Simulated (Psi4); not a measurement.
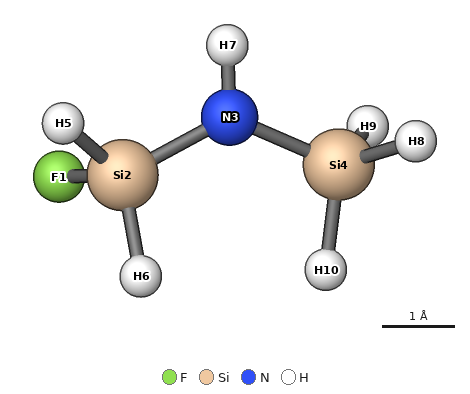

**Figure 1.** The structure (ball-and-stick view, seen at a tilt; atoms are numbered from 1 in the order of the input). Bond lengths as drawn: F–Si 1.64 Å, H–N 1.02 Å, H–Si 1.48 to 1.49 Å and N–Si 1.72 to 1.75 Å.

**Run report: Si$_{2}$NH$_{6}$F (charge −1), single-point calculation**

The run: single-point calculation of Si$_{2}$NH$_{6}$F, charge −1, multiplicity 2. Method and program: PBE0/def2-SVPD, UKS (Psi4 1.11).

The geometry was optimised with PBE0/def2-SVPD.

Input (job.py)
```python
import psi4

psi4.set_memory('1600 MB')
psi4.set_num_threads(1)
psi4.set_output_file('output.dat', False)

mol = psi4.geometry("""
-1 2
F     -1.579036     1.007251    -1.811276
Si    -0.369378     1.315267    -0.742952
N      0.521648    -0.099594    -0.333483
Si     0.197598    -1.254871     0.946615
H      0.519808     2.286012    -1.431192
H     -1.031418     1.845127     0.474783
H      1.272180    -0.342880    -0.972914
H      1.407730    -1.442462     1.801769
H     -0.195550    -2.589292     0.402694
H     -0.918857    -0.691587     1.757012
symmetry c1
""")

psi4.set_options({
    'basis': 'def2-SVPD',
    'reference': 'uks',
})

result = psi4.energy("PBE0")
print(f'PBE0 energy: {result:.10f} Eh')
for k, v in sorted(psi4.core.scalar_variables().items()):
    print(f'{k:45s} {v:18.10f}')
```

Run on 1 thread of Intel Xeon @ 2.50GHz (Skylake/Cascade Lake), 160 GiB of memory available, shared host.

Launch command:
```bash
python job.py
```

Output
```
Psi4 1.11 release

   => Loading Basis Set <=

    Name: DEF2-SVPD
    Role: ORBITAL
    Keyword: BASIS

         ---------------------------------------------------------
                                   SCF
                              UKS Reference
                        1 Threads,   1525 MiB Core
         ---------------------------------------------------------

  ==> Geometry <==

    Molecular point group: c1
    Full point group: C1

    Geometry (in Angstrom), charge = -1, multiplicity = 2:

       Center              X                  Y                   Z               Mass
    ------------   -----------------  -----------------  -----------------  -----------------
         F           -1.300745588843     0.812636368054    -1.481439492606    18.998403162730
         SI          -0.091087588843     1.120652368054    -0.413115492606    27.976926534650
         N            0.799938411157    -0.294208631946    -0.003646492606    14.003074004430
         SI           0.475888411157    -1.449485631946     1.276451507394    27.976926534650
         H            0.798098411157     2.091397368054    -1.101355492606     1.007825032230
         H           -0.753127588843     1.650512368054     0.804619507394     1.007825032230
         H            1.550470411157    -0.537494631946    -0.643077492606     1.007825032230
         H            1.686020411157    -1.637076631946     2.131605507394     1.007825032230
         H            0.082740411157    -2.783906631946     0.732530507394     1.007825032230
         H           -0.640566588843    -0.886201631946     2.086848507394     1.007825032230

  Running in c1 symmetry.

  Rotational constants: A =      0.37366  B =      0.06650  C =      0.06218 [cm^-1]
  Rotational constants: A =  11201.89700  B =   1993.58132  C =   1864.03039 [MHz]
  Nuclear repulsion =  224.590852434037799

  Charge       = -1
  Multiplicity = 2
  Electrons    = 51
  Nalpha       = 26
  Nbeta        = 25

  ==> Algorithm <==

  SCF Algorithm Type is DF.
  DIIS enabled.
  MOM disabled.
  Fractional occupation disabled.
  Guess Type is SAD.
  Energy threshold   = 1.00e-06
  Density threshold  = 1.00e-06
  Integral threshold = 1.00e-12

  ==> Primary Basis <==

  Basis Set: DEF2-SVPD
    Blend: DEF2-SVPD
    Number of shells: 61
    Number of basis functions: 139
    Number of Cartesian functions: 147
    Spherical Harmonics?: true
    Max angular momentum: 2

  ==> DFT Potential <==

   => LibXC <=

    Version 7.1.2

   => Composite Functional: PBE0 <=

    PBE0 Hyb-GGA Exchange-Correlation Functional

    Deriv               =              1
    GGA                 =           TRUE
    Meta                =          FALSE

    Exchange Hybrid     =           TRUE
    MP2 Hybrid          =          FALSE

   => Exchange Functionals <=

    0.7500   Perdew, Burke & Ernzerhof

   => Exact (HF) Exchange <=

    0.2500               HF

   => Correlation Functionals <=

    1.0000   Perdew, Burke & Ernzerhof

   => LibXC Density Thresholds  <==

    XC_HYB_GGA_XC_PBEH:  1.00E-15

   => Molecular Quadrature <=

    Radial Scheme          =       TREUTLER
    Pruning Scheme         =           NONE
    Nuclear Scheme         =       TREUTLER

    Blocking Scheme        =         OCTREE
    BS radius alpha        =              1
    Pruning alpha          =              1
    Radial Points          =             75
    Spherical Points       =            302
    Total Points           =         216650
    Total Blocks           =           1669
    Max Points             =            256
    Max Functions          =            137
    Weights Tolerance      =       1.00E-15

   => Loading Basis Set <=

    Name: (DEF2-SVPD AUX)
    Role: JKFIT
    Keyword: DF_BASIS_SCF

  ==> Integral Setup <==

  DFHelper Memory: AOs need 0.079 GiB; user supplied 0.386 GiB.
  SCF_SUBTYPE=INCORE selected. In-core MEM_DF algorithm will be used.
  Using in-core AOs.

  ==> MemDFJK: Density-Fitted J/K Matrices <==

    J tasked:                   Yes
    K tasked:                   Yes
    wK tasked:                   No
    Memory [MiB]:               395
    Algorithm:                 Core
    Schwarz Cutoff:           1E-12
    Mask sparsity (%):       2.2049
    Fitting Condition:        1E-10

   => Auxiliary Basis Set <=

  Basis Set: (DEF2-SVPD AUX)
    Blend: DEF2-UNIVERSAL-JKFIT
    Number of shells: 162
    Number of basis functions: 518
    Number of Cartesian functions: 616
    Spherical Harmonics?: true
    Max angular momentum: 4

  Cached 100.0% of DFT collocation blocks in 0.732 [GiB].

  Minimum eigenvalue in the overlap matrix is 1.9489538589E-04.
  Reciprocal condition number of the overlap matrix is 2.2253806980E-05.
    Using symmetric orthogonalization.

  ==> Pre-Iterations <==

  SCF Guess: Superposition of Atomic Densities via on-the-fly atomic UHF (no occupation information).

   -------------------------
    Irrep   Nso     Nmo
   -------------------------
     A        139     139
   -------------------------
    Total     139     139
   -------------------------

  ==> Iterations <==

                           Total Energy        Delta E     RMS |[F,P]|

   @DF-UKS iter SAD:  -735.99146480720742   -7.35991e+02   0.00000e+00
   @DF-UKS iter   1:  -736.18584225035329   -1.94377e-01   6.07670e-03 ADIIS/DIIS
   @DF-UKS iter   2:  -735.37708464454920    8.08758e-01   1.04569e-02 ADIIS/DIIS
   @DF-UKS iter   3:  -736.53283030253522   -1.15575e+00   1.02225e-03 ADIIS/DIIS
   @DF-UKS iter   4:  -736.53868355931957   -5.85326e-03   8.60126e-04 ADIIS/DIIS
   @DF-UKS iter   5:  -736.54472464399385   -6.04108e-03   1.65740e-04 ADIIS/DIIS
   @DF-UKS iter   6:  -736.54508727593020   -3.62632e-04   5.60652e-05 DIIS
   @DF-UKS iter   7:  -736.54521304331558   -1.25767e-04   2.32079e-05 DIIS
   @DF-UKS iter   8:  -736.54531116555995   -9.81222e-05   1.31591e-05 DIIS
   @DF-UKS iter   9:  -736.54536870972504   -5.75442e-05   6.70367e-06 DIIS
   @DF-UKS iter  10:  -736.54538163423979   -1.29245e-05   3.99152e-06 DIIS
   @DF-UKS iter  11:  -736.54538716115587   -5.52692e-06   1.84572e-06 DIIS
   @DF-UKS iter  12:  -736.54538752083943   -3.59684e-07   5.60969e-07 DIIS
  Energy and wave function converged.

  ==> Post-Iterations <==

   Electrons on quadrature grid:
      Nalpha   =   26.0000454001 ; deviation = 4.540e-05
      Nbeta    =   25.0000324818 ; deviation = 3.248e-05
      Ntotal   =   51.0000778819 ; deviation = 7.788e-05

   @Spin Contamination Metric:   1.393016545E-03
   @S^2 Expected:                7.500000000E-01
   @S^2 Observed:                7.513930165E-01
   @S   Expected:                5.000000000E-01
   @S   Observed:                5.000000000E-01

    Orbital Energies [Eh]
    ---------------------

    Alpha Occupied:

       1A    -66.138865     2A    -66.093155     3A    -24.607062
       4A    -14.209115     5A     -5.217283     6A     -5.177597
       7A     -3.557319     8A     -3.554455     9A     -3.554093
      10A     -3.515562    11A     -3.515123    12A     -3.514916
      13A     -1.029367    14A     -0.694011    15A     -0.418355
      16A     -0.391712    17A     -0.327427    18A     -0.306275
      19A     -0.300148    20A     -0.272076    21A     -0.225359
      22A     -0.207798    23A     -0.196805    24A     -0.186455
      25A     -0.122739    26A      0.094447

    Alpha Virtual:

      27A      0.156115    28A      0.160975    29A      0.174654
      30A      0.188025    31A      0.195060    32A      0.198000
      33A      0.205030    34A      0.226609    35A      0.239422
      36A      0.259167    37A      0.267376    38A      0.277971
      39A      0.285027    40A      0.295417    41A      0.301618
      42A      0.309825    43A      0.322209    44A      0.343464
      45A      0.346282    46A      0.349673    47A      0.367044
      48A      0.373692    49A      0.389553    50A      0.396516
      51A      0.407078    52A      0.417599    53A      0.429137
      54A      0.439692    55A      0.442826    56A      0.450650
      57A      0.473157    58A      0.476565    59A      0.487026
      60A      0.495664    61A      0.503978    62A      0.511900
      63A      0.520522    64A      0.542779    65A      0.551271
      66A      0.555602    67A      0.570133    68A      0.580172
      69A      0.589141    70A      0.607158    71A      0.646072
      72A      0.664731    73A      0.670276    74A      0.700936
      75A      0.719419    76A      0.735910    77A      0.752194
      78A      0.775907    79A      0.803195    80A      0.808326
      81A      0.825701    82A      0.855312    83A      0.868574
      84A      0.899552    85A      0.928586    86A      0.931293
      87A      0.947355    88A      0.962572    89A      0.968915
      90A      1.021036    91A      1.040856    92A      1.061189
      93A      1.074069    94A      1.097995    95A      1.112807
      96A      1.136338    97A      1.167737    98A      1.214571
      99A      1.246827   100A      1.262388   101A      1.298733
     102A      1.305581   103A      1.346677   104A      1.377388
     105A      1.505729   106A      1.639943   107A      1.671166
     108A      1.710748   109A      1.773985   110A      1.776717
     111A      1.867511   112A      1.899455   113A      1.914264
     114A      1.941381   115A      1.952370   116A      1.970822
     117A      1.989557   118A      2.021531   119A      2.069566
     120A      2.092875   121A      2.106851   122A      2.205634
     123A      2.253087   124A      2.300009   125A      2.335277
     126A      2.408622   127A      2.436389   128A      2.457338
     129A      2.481243   130A      2.649833   131A      2.793341
     132A      2.869667   133A      2.942532   134A      3.526887
     135A      3.534335   136A      3.551179   137A      3.561265
     138A      3.565349   139A      3.721392

    Beta Occupied:

       1A    -66.138613     2A    -66.092765     3A    -24.606728
       4A    -14.206425     5A     -5.216960     6A     -5.177077
       7A     -3.557130     8A     -3.553911     9A     -3.553492
      10A     -3.514977    11A     -3.514667    12A     -3.513944
      13A     -1.028687    14A     -0.689366    15A     -0.415273
      16A     -0.386286    17A     -0.324842    18A     -0.303922
      19A     -0.298841    20A     -0.268255    21A     -0.221374
      22A     -0.205425    23A     -0.194847    24A     -0.185071
      25A     -0.120183

    Beta Virtual:

      26A      0.152708    27A      0.164096    28A      0.167510
      29A      0.179409    30A      0.201845    31A      0.204548
      32A      0.207852    33A      0.223504    34A      0.232072
      35A      0.246720    36A      0.263136    37A      0.271175
      38A      0.282542    39A      0.294770    40A      0.305261
      41A      0.309632    42A      0.317822    43A      0.329476
      44A      0.353331    45A      0.354520    46A      0.357040
      47A      0.373293    48A      0.381489    49A      0.397322
      50A      0.404035    51A      0.413813    52A      0.424091
      53A      0.434810    54A      0.444767    55A      0.450862
      56A      0.457395    57A      0.480156    58A      0.486323
      59A      0.494270    60A      0.501836    61A      0.512409
      62A      0.519361    63A      0.529582    64A      0.550214
      65A      0.558641    66A      0.562884    67A      0.575046
      68A      0.585598    69A      0.597177    70A      0.612268
      71A      0.650196    72A      0.672677    73A      0.674786
      74A      0.706130    75A      0.725230    76A      0.743319
      77A      0.757776    78A      0.780011    79A      0.807313
      80A      0.812284    81A      0.830918    82A      0.860074
      83A      0.872814    84A      0.903492    85A      0.933341
      86A      0.936727    87A      0.952200    88A      0.966764
      89A      0.975102    90A      1.024817    91A      1.045442
      92A      1.067110    93A      1.078709    94A      1.105467
      95A      1.117547    96A      1.140353    97A      1.171837
      98A      1.218793    99A      1.249460   100A      1.265430
     101A      1.301180   102A      1.308158   103A      1.349968
     104A      1.383858   105A      1.509182   106A      1.641154
     107A      1.673500   108A      1.713689   109A      1.774360
     110A      1.779156   111A      1.868976   112A      1.901251
     113A      1.916488   114A      1.943699   115A      1.953430
     116A      1.973135   117A      1.992309   118A      2.023411
     119A      2.070783   120A      2.093529   121A      2.108192
     122A      2.206634   123A      2.254194   124A      2.301030
     125A      2.338930   126A      2.416120   127A      2.437722
     128A      2.458361   129A      2.481766   130A      2.653159
     131A      2.797213   132A      2.873076   133A      2.946253
     134A      3.527676   135A      3.536612   136A      3.552430
     137A      3.562372   138A      3.568230   139A      3.721986

    Final Occupation by Irrep:
              A
    DOCC [    25 ]
    SOCC [     1 ]
    NA   [    26 ]
    NB   [    25 ]

  @DF-UKS Final Energy:  -736.54538752083943

   => Energetics <=

    Nuclear Repulsion Energy =            224.5908524340377994
    One-Electron Energy =               -1474.8907860019489817
    Two-Electron Energy =                 560.0586250956030199
    DFT Exchange-Correlation Energy =     -46.3040790485311575
    Empirical Dispersion Energy =           0.0000000000000000
    VV10 Nonlocal Energy =                  0.0000000000000000
    Total Energy =                       -736.5453875208394265

  UHF NO Occupations:
  HONO-2 :   24  A 1.9998664
  HONO-1 :   25  A 1.9996388
  HONO-0 :   26  A 1.0000000
  LUNO+0 :   27  A 0.0003612
  LUNO+1 :   28  A 0.0001336
  LUNO+2 :   29  A 0.0000758
  LUNO+3 :   30  A 0.0000469

Computation Completed

Properties will be evaluated at   0.000000,   0.000000,   0.000000 [a0]

Properties computed using the SCF density matrix

 Multipole Moments:

 ------------------------------------------------------------------------------------
     Multipole            Electronic (a.u.)      Nuclear  (a.u.)        Total (a.u.)
 ------------------------------------------------------------------------------------

 L = 1.  Multiply by 2.5417464519 to convert [e a0] to [Debye]
 Dipole X            :         -4.5734704            3.7864547           -0.7870156
 Dipole Y            :          3.6998514           -2.7442009            0.9556505
 Dipole Z            :         -5.1120169            5.1767051            0.0646882
 Magnitude           :                                                    1.2396959

 ------------------------------------------------------------------------------------

	total time  =         26 seconds =       0.43 minutes
```

Standard output
```
PBE0 energy: -736.5453875208 Eh
CURRENT ENERGY                                   -736.5453875208
CURRENT REFERENCE ENERGY                         -736.5453875208
DD SOLVATION ENERGY                                 0.0000000000
DFT FUNCTIONAL TOTAL ENERGY                      -736.5453875208
DFT TOTAL ENERGY                                 -736.5453875208
DFT VV10 ENERGY                                     0.0000000000
DFT XC ENERGY                                     -46.3040790485
GRID ELECTRONS ALPHA                               26.0000454001
GRID ELECTRONS BETA                                25.0000324818
GRID ELECTRONS TOTAL                               51.0000778819
NUCLEAR REPULSION ENERGY                          224.5908524340
ONE-ELECTRON ENERGY                             -1474.8907860019
PCM POLARIZATION ENERGY                             0.0000000000
PE ENERGY                                           0.0000000000
SCF ITERATION ENERGY                             -736.5453875208
SCF ITERATIONS                                     12.0000000000
SCF TOTAL ENERGY                                 -736.5453875208
TWO-ELECTRON ENERGY                               560.0586250956
XC GRID RADIAL POINTS                              75.0000000000
XC GRID SPHERICAL POINTS                          302.0000000000
XC GRID TOTAL POINTS                           216650.0000000000
```

Key numbers

| quantity | value |
| --- | --- |
| outcome | converged |
| total energy | −736.545388 hartree |
| basis functions | 139 |
| ⟨S²⟩ | 0.751 |
| wall time | 29 s |
| peak memory | 1 GiB |

Notes

Further notes kept with the run: unbound anion.
